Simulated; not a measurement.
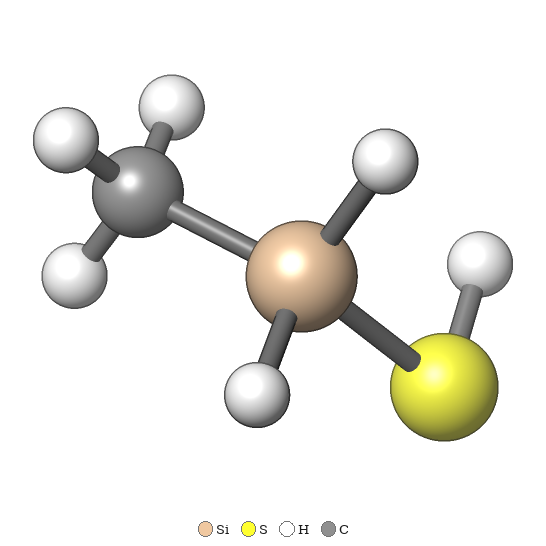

**What is the molecular formula?**

CH6SSi, 9 atoms: 1 carbon, 6 hydrogen, 1 sulfur and 1 silicon.

**Give the symmetry (Schoenflies symbol).**

C1.

**How many bonds of each kind are drawn?**

3 C–H, 2 Si–H, 1 S–Si, 1 C–Si, 1 S–H. Sticks follow a distance rule.

**How many atoms are distinct by symmetry?**

9: 1 Si, 1 S, 1 H, 1 H, 1 C, 1 H, 1 H, 1 H, 1 H.

More results for the same structure follow; atom numbers are the same in all pictures, views and colours differ. The computed structure is the end point of a PBE0-D4/def2-TZVP optimisation.

Geometry

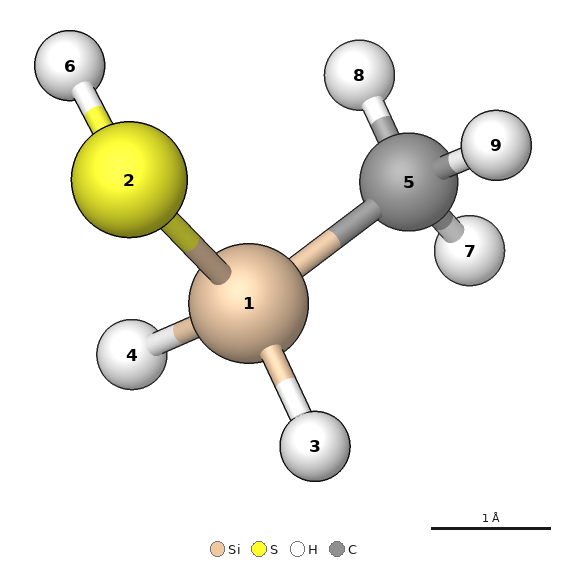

Atoms carry their numbers in the input.

Estimate the angles S2–Si1–H3, S2–Si1–H4, S2–Si1–C5, H3–Si1–C5, H4–Si1–C5, Si1–S2–H6, Si1–C5–H7, Si1–C5–H8, Si1–C5–H9.

```csv
angle,degrees
S2–Si1–H3,103.6
S2–Si1–H4,110.1
S2–Si1–C5,112.6
H3–Si1–C5,111.3
H4–Si1–C5,110.0
Si1–S2–H6,94.8
Si1–C5–H7,110.4
Si1–C5–H8,110.8
Si1–C5–H9,110.6
```

Dipole moment

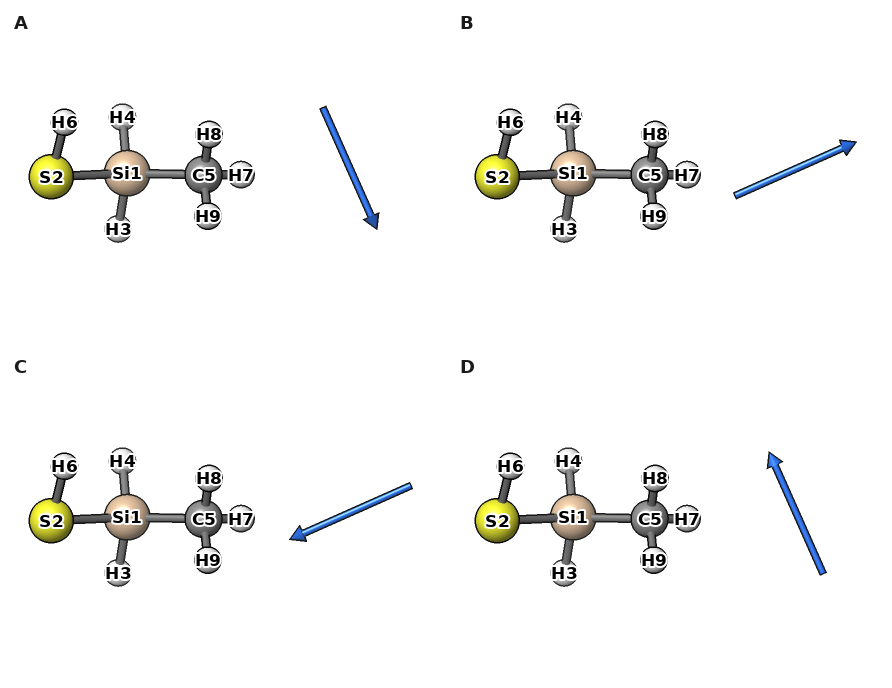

The same molecule four times, each with an arrow. Method: RKS PBE0-D4/def2-TZVP.

**Which arrow points along the dipole moment, from the negative to the positive end?**

B. The dipole moment is 1.73 D; it points from the side of S2 to the side of H7, H8 (the outermost atoms at the two ends).

Vibrations

Harmonic vibrations computed with RKS PBE0-D4/def2-TZVP at a stationary point of the same level.

**How many vibrational modes are there, and where do they lie?**

21 modes: 161, 166, 207, 463, 499, 595, 691, 733, 815, 885, 905, 941, 1275, 1444, 1448, 2214, 2233, 2708, 3050, 3134, 3145 cm⁻¹.

Electronic properties

Method: RKS r2SCAN0-D4/def2-TZVPP.

**What is the dispersion correction?**

−4.7 kJ/mol.

Charges

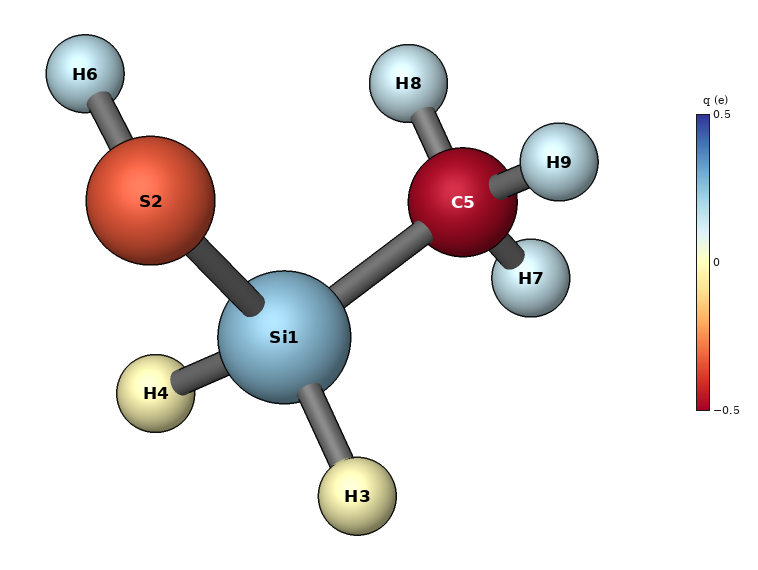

Atoms are coloured by their Mulliken charges. Properties computed with RKS PBE0-D4/def2-TZVP.

**Which atom carries the highest charge (most positive or least negative)?**

Si1 (0.25 e).

**And the lowest?**

C5 (−0.48 e).

List the Mulliken charges.

| atom | value (e) |
| --- | --- |
| Si1 | 0.25 |
| S2 | −0.33 |
| H3 | −0.02 |
| H4 | −0.02 |
| C5 | −0.48 |
| H6 | 0.16 |
| H7 | 0.14 |
| H8 | 0.14 |
| H9 | 0.15 |

Mulliken values depend strongly on the basis set and can even reverse the polarity of a bond.

Wall-clock times with 9 atoms in the input: r2SCAN0-D4/def2-TZVPP, 7 s; PBE0-D4/def2-TZVP relaxation, 30 s; PBE0-D4/def2-TZVP vibrational analysis, 1.9 min. They ran on 4 threads of Intel Xeon at 2.5 GHz. Launch command: `dft run in.yaml --threads 4 --pin off --events-out ev --progress --plain --max-ram 9574MiB`. Each time covers all that its run computed. The hosts were shared with other jobs. The program was a development build.
